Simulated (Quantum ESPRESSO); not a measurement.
# Carriers in GaN (6H polytype, cell built by hand), part 2 of 7

How do electrons and holes move in GaN (6H polytype, cell built by hand)? Find the band edges, their curvature and the transport coefficients against doping.

Quantum ESPRESSO 7.5; DFT PBEsol, scalar-relativistic, plane waves, GBRV ultrasoft pseudopotentials.

So far, gap on the ground-state mesh (eV): step 2 (a first look on a coarse mesh) 1.72.

### 3. Relaxing the structure

Band edges move by tens of meV for each per cent of volume, so cell and ions are relaxed before anything is read from the bands.

relax.in

```
&CONTROL
  calculation   = 'vc-relax'
  prefix        = 'x'
  outdir        = './tmp'
  pseudo_dir    = './pseudo'
  tprnfor       = .true.
  tstress       = .true.
  forc_conv_thr = 2.0d-05
  etot_conv_thr = 1.0d-07
  nstep         = 40
/
&SYSTEM
  ibrav       = 0
  nat         = 12
  ntyp        = 2
  ecutwfc     = 45.0
  ecutrho     = 270.0
  occupations = 'fixed'
  nbnd        = 74
/
&ELECTRONS
  conv_thr         = 1.0d-11
  mixing_beta      = 0.7
  electron_maxstep = 100
/
&IONS
/
&CELL
  press_conv_thr = 0.1
/
ATOMIC_SPECIES
 Ga     69.7230  Ga.upf
 N      14.0070  N.upf
CELL_PARAMETERS angstrom
     3.189000000    0.000000000    0.000000000
    -1.594500000    2.761755000    0.000000000
     0.000000000    0.000000000   15.622846000
ATOMIC_POSITIONS crystal
 Ga     0.000000000   0.000000000   0.000000000
 Ga     0.333333000   0.666667000   0.166667000
 Ga     0.666667000   0.333333000   0.333333000
 Ga     0.000000000   0.000000000   0.500000000
 Ga     0.666667000   0.333333000   0.666667000
 Ga     0.333333000   0.666667000   0.833333000
 N      0.000000000   0.000000000   0.125000000
 N      0.333333000   0.666667000   0.291667000
 N      0.666667000   0.333333000   0.458333000
 N      0.000000000   0.000000000   0.625000000
 N      0.666667000   0.333333000   0.791667000
 N      0.333333000   0.666667000   0.958333000
K_POINTS automatic
 9 9 2 0 0 0
```

Command:

```
$ OMP_NUM_THREADS=1 mpirun -n 4 pw.x -nk 4 -in relax.in > relax.out
```

The program printed:

```text
[banner, memory and clock lines left out]
Program PWSCF v.7.5

     Message from routine setup:
     using ibrav=0 with symmetry is DISCOURAGED, use correct ibrav instead

     G-vector sticks info

     bravais-lattice index     =            0
     lattice parameter (alat)  =       6.0263  a.u.
     unit-cell volume          =     928.5310 (a.u.)^3
     number of atoms/cell      =           12
     number of atomic types    =            2
     number of electrons       =       144.00
     number of Kohn-Sham states=           74
     kinetic-energy cutoff     =      45.0000  Ry
     charge density cutoff     =     270.0000  Ry
     scf convergence threshold =      1.0E-11
     mixing beta               =       0.7000
     number of iterations used =            8  plain     mixing
     energy convergence thresh.=      1.0E-07
     force convergence thresh. =      2.0E-05
     press convergence thresh. =      1.0E-01
     Exchange-correlation= SLA  PW   PSX  PSC
                           (   1   4  10   8   0   0   0)
     nstep                     =           40

     celldm(1)=   6.026337  celldm(2)=   0.000000  celldm(3)=   0.000000
     celldm(4)=   0.000000  celldm(5)=   0.000000  celldm(6)=   0.000000

     crystal axes: (cart. coord. in units of alat)
               a(1) = (   1.000000   0.000000   0.000000 )
               a(2) = (  -0.500000   0.866025   0.000000 )
               a(3) = (   0.000000   0.000000   4.898980 )

     reciprocal axes: (cart. coord. in units 2 pi/alat)
               b(1) = (  1.000000  0.577350 -0.000000 )
               b(2) = (  0.000000  1.154701  0.000000 )
               b(3) = (  0.000000 -0.000000  0.204124 )

     PseudoPot. # 1 for Ga read from file:
     ./pseudo/Ga.upf
     Pseudo is Ultrasoft + core correction, Zval = 19.0
     Using radial grid of  871 points,  6 beta functions with:
                l(1) =   0
                l(2) =   0
                l(3) =   1
                l(4) =   1
                l(5) =   2
                l(6) =   2
     Q(r) pseudized with  8 coefficients,  rinner =    1.250   1.250   1.250
                                                       1.250   1.250

     PseudoPot. # 2 for N  read from file:
     ./pseudo/N.upf
     Pseudo is Ultrasoft + core correction, Zval =  5.0
     Using radial grid of  729 points,  4 beta functions with:
                l(1) =   0
                l(2) =   0
                l(3) =   1
                l(4) =   1
     Q(r) pseudized with  8 coefficients,  rinner =    0.900   0.900   0.900

     atomic species   valence    mass     pseudopotential
     Ga               19.00    69.72300     Ga( 1.00)
     N                 5.00    14.00700     N ( 1.00)

     12 Sym. Ops. (no inversion) found ( 6 have fractional translation)

   Cartesian axes

     site n.     atom                  positions (alat units)
         1        Ga     tau(   1) = (   0.0000000   0.0000000   0.0000000  )
         2        Ga     tau(   2) = (  -0.0000005   0.5773506   0.8164982  )
         3        Ga     tau(   3) = (   0.5000005   0.2886748   1.6329916  )
         4        Ga     tau(   4) = (   0.0000000   0.0000000   2.4494898  )
         5        Ga     tau(   5) = (   0.5000005   0.2886748   3.2659880  )
         6        Ga     tau(   6) = (  -0.0000005   0.5773506   4.0824814  )
         7        N      tau(   7) = (   0.0000000   0.0000000   0.6123725  )
         8        N      tau(   8) = (  -0.0000005   0.5773506   1.4288707  )
         9        N      tau(   9) = (   0.5000005   0.2886748   2.2453640  )
        10        N      tau(  10) = (   0.0000000   0.0000000   3.0618623  )
        11        N      tau(  11) = (   0.5000005   0.2886748   3.8783605  )
        12        N      tau(  12) = (  -0.0000005   0.5773506   4.6948538  )

     number of k points=    24
                       cart. coord. in units 2pi/alat
        k(    1) = (   0.0000000   0.0000000   0.0000000), wk =   0.0123457
        k(    2) = (   0.0000000   0.0000000  -0.1020621), wk =   0.0123457
        k(    3) = (   0.0000000   0.1283001   0.0000000), wk =   0.0740741
        k(    4) = (   0.0000000   0.1283001  -0.1020621), wk =   0.0740741
        k(    5) = (   0.0000000   0.2566001   0.0000000), wk =   0.0740741
        k(    6) = (   0.0000000   0.2566001  -0.1020621), wk =   0.0740741
        k(    7) = (   0.0000000   0.3849002   0.0000000), wk =   0.0740741
        k(    8) = (   0.0000000   0.3849002  -0.1020621), wk =   0.0740741
        k(    9) = (   0.0000000   0.5132002   0.0000000), wk =   0.0740741
        k(   10) = (   0.0000000   0.5132002  -0.1020621), wk =   0.0740741
        k(   11) = (   0.1111111   0.1924501   0.0000000), wk =   0.0740741
        k(   12) = (   0.1111111   0.1924501  -0.1020621), wk =   0.0740741
        k(   13) = (   0.1111111   0.3207502   0.0000000), wk =   0.1481481
        k(   14) = (   0.1111111   0.3207502  -0.1020621), wk =   0.1481481
        k(   15) = (   0.1111111   0.4490502   0.0000000), wk =   0.1481481
        k(   16) = (   0.1111111   0.4490502  -0.1020621), wk =   0.1481481
[...]
Dense  grid:    69707 G-vectors     FFT dimensions: (  32,  32, 160)

     Smooth grid:    37837 G-vectors     FFT dimensions: (  25,  25, 128)

     Initial potential from superposition of free atoms

     starting charge     137.9999, renormalised to     144.0000
     Starting wfcs are   96 randomized atomic wfcs

     per-process dynamical memory:    98.9 Mb

     Self-consistent Calculation

     iteration #  1     ecut=    45.00 Ry     beta= 0.70
     Davidson diagonalization with overlap
     ethr =  1.00E-02,  avg # of iterations =  2.7

     total energy              =   -2592.80649213 Ry
     estimated scf accuracy    <      30.33668103 Ry

     iteration #  2     ecut=    45.00 Ry     beta= 0.70
     Davidson diagonalization with overlap
     ethr =  1.00E-02,  avg # of iterations =  3.0

     total energy              =   -2606.81578102 Ry
     estimated scf accuracy    <      29.20696492 Ry

     iteration #  3     ecut=    45.00 Ry     beta= 0.70
     Davidson diagonalization with overlap
     ethr =  1.00E-02,  avg # of iterations =  2.6

     total energy              =   -2610.95794190 Ry
     estimated scf accuracy    <       1.26804864 Ry

     iteration #  4     ecut=    45.00 Ry     beta= 0.70
     Davidson diagonalization with overlap
     ethr =  8.81E-04,  avg # of iterations =  2.1

     total energy              =   -2610.95719825 Ry
     estimated scf accuracy    <       0.22772373 Ry

     iteration #  5     ecut=    45.00 Ry     beta= 0.70
     Davidson diagonalization with overlap
[...]
7        N      tau(   7) = (  -0.0000000  -0.0000000   0.6108388  )
         8        N      tau(   8) = (  -0.0000005   0.5756456   1.4238649  )
         9        N      tau(   9) = (   0.4985239   0.2878224   2.2375177  )
        10        N      tau(  10) = (  -0.0000000   0.0000000   3.0514073  )
        11        N      tau(  11) = (   0.4985239   0.2878224   3.8644334  )
        12        N      tau(  12) = (  -0.0000005   0.5756456   4.6780862  )

     number of k points=    24
                       cart. coord. in units 2pi/alat
[...]
k(   17) = (   0.1114402   0.5790603  -0.0000000), wk =   0.0740741
        k(   18) = (   0.1114402   0.5790603  -0.1024351), wk =   0.0740741
        k(   19) = (   0.2228804   0.3860402  -0.0000000), wk =   0.0740741
        k(   20) = (   0.2228804   0.3860402  -0.1024351), wk =   0.0740741
        k(   21) = (   0.2228804   0.5147203  -0.0000000), wk =   0.1481481
        k(   22) = (   0.2228804   0.5147203  -0.1024351), wk =   0.1481481
        k(   23) = (   0.3343206   0.5790603  -0.0000000), wk =   0.0246914
        k(   24) = (   0.3343206   0.5790603  -0.1024351), wk =   0.0246914

     Dense  grid:    69033 G-vectors     FFT dimensions: (  32,  32, 160)

     Smooth grid:    37439 G-vectors     FFT dimensions: (  25,  25, 128)

     Check: negative core charge=   -0.000001

     Initial potential from superposition of free atoms

     starting charge     137.9999, renormalised to     144.0000
     Starting wfcs are   96 randomized atomic wfcs

     per-process dynamical memory:    98.6 Mb

     Self-consistent Calculation

[...]
c_bands:  1 eigenvalues not converged
     c_bands:  1 eigenvalues not converged
[...]
total energy              =   -2611.01567035 Ry
[...]
iteration # 11     ecut=    45.00 Ry     beta= 0.70
     Davidson diagonalization with overlap
     ethr =  5.50E-10,  avg # of iterations =  3.5

     total energy              =   -2611.01567044 Ry
     estimated scf accuracy    <       0.00000025 Ry

     iteration # 12     ecut=    45.00 Ry     beta= 0.70
     Davidson diagonalization with overlap
     ethr =  1.71E-10,  avg # of iterations =  2.2

     total energy              =   -2611.01567049 Ry
     estimated scf accuracy    <       0.00000001 Ry

     iteration # 13     ecut=    45.00 Ry     beta= 0.70
     Davidson diagonalization with overlap
     ethr =  7.05E-12,  avg # of iterations =  3.7

     total energy              =   -2611.01567049 Ry
     estimated scf accuracy    <          2.4E-09 Ry

     iteration # 14     ecut=    45.00 Ry     beta= 0.70
     Davidson diagonalization with overlap
     ethr =  1.64E-12,  avg # of iterations =  3.2

     total energy              =   -2611.01567049 Ry
     estimated scf accuracy    <          4.6E-10 Ry

     iteration # 15     ecut=    45.00 Ry     beta= 0.70
     Davidson diagonalization with overlap
     ethr =  3.23E-13,  avg # of iterations =  2.8

     total energy              =   -2611.01567049 Ry
     estimated scf accuracy    <          3.1E-11 Ry

     iteration # 16     ecut=    45.00 Ry     beta= 0.70
     Davidson diagonalization with overlap
     ethr =  1.00E-13,  avg # of iterations =  2.1

     total energy              =   -2611.01567049 Ry
     estimated scf accuracy    <          7.7E-12 Ry

     iteration # 17     ecut=    45.00 Ry     beta= 0.70
     Davidson diagonalization with overlap
     ethr =  1.00E-13,  avg # of iterations =  1.5

     total energy              =   -2611.01567049 Ry
     estimated scf accuracy    <          4.8E-13 Ry

     iteration # 18     ecut=    45.00 Ry     beta= 0.70
     Davidson diagonalization with overlap
     ethr =  1.00E-13,  avg # of iterations =  1.0

     End of self-consistent calculation

          k = 0.0000 0.0000 0.0000 (  4647 PWs)   bands (ev):

[...]
k =-0.0000-0.0000-0.1024 (  4694 PWs)   bands (ev):

[...]
k =-0.0000 0.1287-0.0000 (  4729 PWs)   bands (ev):

[...]
k =-0.0000 0.1287-0.1024 (  4714 PWs)   bands (ev):

[...]
k =-0.0000 0.2574-0.0000 (  4723 PWs)   bands (ev):

[...]
k =-0.0000 0.2574-0.1024 (  4730 PWs)   bands (ev):

[...]
k =-0.0000 0.3860-0.0000 (  4693 PWs)   bands (ev):

[...]
k =-0.0000 0.3860-0.1024 (  4696 PWs)   bands (ev):

[...]
k =-0.0000 0.5147-0.0000 (  4677 PWs)   bands (ev):

[...]
k =-0.0000 0.5147-0.1024 (  4676 PWs)   bands (ev):

[...]
k = 0.1114 0.5791-0.0000 (  4678 PWs)   bands (ev):

[...]
14.9293  15.3639

          k = 0.1114 0.5791-0.1024 (  4672 PWs)   bands (ev):

[...]
15.0365  15.0365

          k = 0.2229 0.3860-0.0000 (  4686 PWs)   bands (ev):

[...]
16.2199  16.3989

          k = 0.2229 0.3860-0.1024 (  4670 PWs)   bands (ev):

[...]
16.2288  16.2288

          k = 0.2229 0.5147-0.0000 (  4663 PWs)   bands (ev):

[...]
15.8031  16.2348

          k = 0.2229 0.5147-0.1024 (  4654 PWs)   bands (ev):

[...]
16.0122  16.0122

          k = 0.3343 0.5791-0.0000 (  4692 PWs)   bands (ev):

[...]
16.3498  16.3502

          k = 0.3343 0.5791-0.1024 (  4674 PWs)   bands (ev):

[...]
-81.6767 -81.6767 -81.6766 -81.6766 -81.6502 -81.6502 -81.6491 -81.6491
   -81.6490 -81.6490  -4.0839  -4.0839  -4.0473  -4.0473  -4.0434  -4.0434
    -2.5225  -2.5225  -2.4767  -2.4767  -2.4369  -2.4369  -2.3874  -2.3874
    -2.3757  -2.3757  -2.3717  -2.3717  -2.3172  -2.3172  -2.2972  -2.2972
    -2.2877  -2.2877  -2.2604  -2.2604  -2.2324  -2.2324  -2.2313  -2.2313
    -0.5279  -0.5279  -0.4926  -0.4926  -0.4797  -0.4797   4.6752   4.6752
     4.7614   4.7614   5.0375   5.0375   6.1552   6.1552   6.6999   6.6999
     7.1497   7.1497   8.4188   8.4188   8.7248   8.7248   8.9544   8.9544
    16.4662  16.4663

     highest occupied, lowest unoccupied level (ev):    10.8265   12.6122

!    total energy              =   -2611.01567049 Ry
     estimated scf accuracy    <          1.6E-13 Ry

     The total energy is the sum of the following terms:
     one-electron contribution =   -2017.84990624 Ry
     hartree contribution      =    1084.85412037 Ry
     xc contribution           =    -320.85822261 Ry
     ewald contribution        =   -1357.16166202 Ry

     convergence has been achieved in  18 iterations

     Forces acting on atoms (cartesian axes, Ry/au):

[...]
atom    5 type  1   force =     0.00000000    0.00000000    0.00001006
     atom    6 type  1   force =     0.00000000   -0.00000000    0.00000499
     atom    7 type  2   force =    -0.00000000   -0.00000000   -0.00000347
     atom    8 type  2   force =    -0.00000000    0.00000000   -0.00001292
     atom    9 type  2   force =    -0.00000000   -0.00000000    0.00000836
     atom   10 type  2   force =    -0.00000000   -0.00000000   -0.00000347
     atom   11 type  2   force =     0.00000000    0.00000000   -0.00001292
     atom   12 type  2   force =    -0.00000000   -0.00000000    0.00000836

     Total force =     0.000029     Total SCF correction =     0.000003
     SCF correction compared to forces is large: reduce conv_thr to get better values

     Computing stress (Cartesian axis) and pressure

          total   stress  (Ry/bohr**3)                   (kbar)     P=       -0.22
  -0.00000146   0.00000000  -0.00000000           -0.21        0.00       -0.00
   0.00000000  -0.00000146   0.00000000            0.00       -0.21        0.00
   0.00000000  -0.00000000  -0.00000148            0.00       -0.00       -0.22

     XML data file, charge density, pseudopotentials, collected wavefunctions
```

Run time: 7 min. Hardware: 4 MPI ranks of Arm Neoverse V1, shared host; peak memory 0.19 GiB; 28 min of CPU time.

Step by step:

| step | energy less that of the first step (eV) | largest force (eV/Å) | volume (Å³) |
| --- | --- | --- | --- |
| 1 | 0.0000 | 0.0599 | 137.59 |
| 2 | -0.0077 | 0.0238 | 136.33 |
| 3 | -0.0077 | 0.0140 | 136.28 |
| 4 | -0.0078 | 0.0044 | 136.26 |
| 5 | -0.0078 | 0.0017 | 136.28 |
| 6 | -0.0078 | 0.0004 | 136.28 |
| 7 | -0.0009 | 0.0003 | 136.28 |

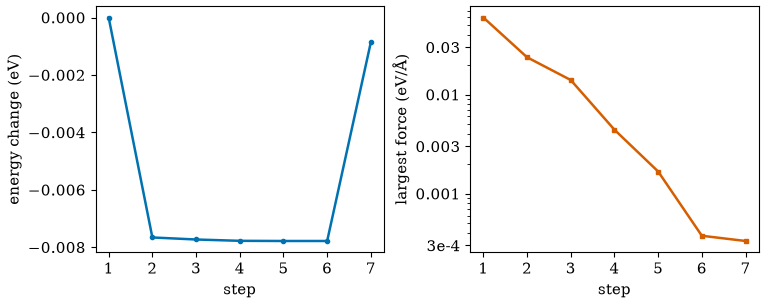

Energy and largest force along the relaxation.

| conventional cell, symmetrised | before | after | change |
| --- | --- | --- | --- |
| a (Å) | 3.189 | 3.180 | -0.3 % |
| b (Å) | 3.189 | 3.180 | -0.3 % |
| c (Å) | 15.623 | 15.566 | -0.4 % |
| volume (Å³/atom) | 11.47 | 11.36 | -1.0 % |

Final coordinates:

```cif
data_structure
_symmetry_space_group_name_H-M 'P 1'
_symmetry_Int_Tables_number 1
_cell_length_a 3.1796
_cell_length_b 3.1796
_cell_length_c 15.5659
_cell_angle_alpha 90.000
_cell_angle_beta 90.000
_cell_angle_gamma 120.000
_cell_volume 136.28
loop_
_atom_site_label
_atom_site_type_symbol
_atom_site_fract_x
_atom_site_fract_y
_atom_site_fract_z
_atom_site_occupancy
Ga1 Ga 0.00000 0.00000 0.00003 1
Ga2 Ga 0.33333 0.66667 0.16650 1
Ga3 Ga 0.66667 0.33333 0.33322 1
Ga4 Ga 0.00000 0.00000 0.50003 1
Ga5 Ga 0.66667 0.33333 0.66650 1
Ga6 Ga 0.33333 0.66667 0.83322 1
N7 N 0.00000 0.00000 0.12514 1
N8 N 0.33333 0.66667 0.29171 1
N9 N 0.66667 0.33333 0.45840 1
N10 N 0.00000 0.00000 0.62514 1
N11 N 0.66667 0.33333 0.79171 1
N12 N 0.33333 0.66667 0.95840 1
```

Numbers from this step:

| Property | Result |
| --- | --- |
| free energy | -35524.6780 eV |
| energy per atom | -2960.3898 eV |
| volume per atom | 11.36 Å³ |
| pressure | -0.02133 GPa |
| gap on the ground-state mesh | 1.786 eV |

The cell shrank by 1.0 % in volume.

(Part 2 of 7 ends here.)

[Launcher and loader lines and one remark on files are left out of these logs.]

[Logs are printed without paths, hosts, clocks, repeated set-up lines and the standing remarks that a program may print on its own settings, such as how far it seeks lower states.]

[Hosts, paths, dates, database ids (printed as entryN), source tags and the programs' standing remarks are cut or masked in the printed files.]
